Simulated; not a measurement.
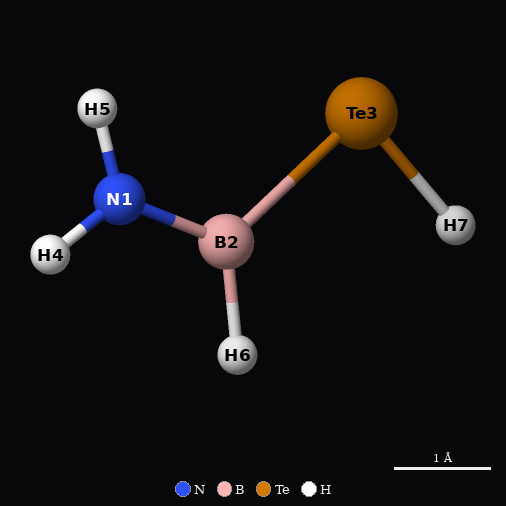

Simulated data, not a measurement (program: the program).

Orthographic view with a scale bar. Geometry: atoms displaced at random (about 0.015 Å) from a stationary point of GFN2-xTB.

Give an XYZ file in the frame of the picture: x to the right, y up, z towards the viewer, origin at the mean of the atomic positions.

```xyz
7
BH4NTe
N   -1.07   0.16   0.59
B    0.05  -0.29  -0.05
Te   1.47   1.05  -0.76
H   -1.79  -0.43   0.94
H   -1.30   1.11   0.69
H    0.17  -1.48  -0.13
H    2.46  -0.12  -1.28
```

Run time: the CCSD(T)/def2-TZVPP run behind this (7 atoms in its input) took 2.3 min of wall time on 4 threads (processor not recorded). The program was a development build.
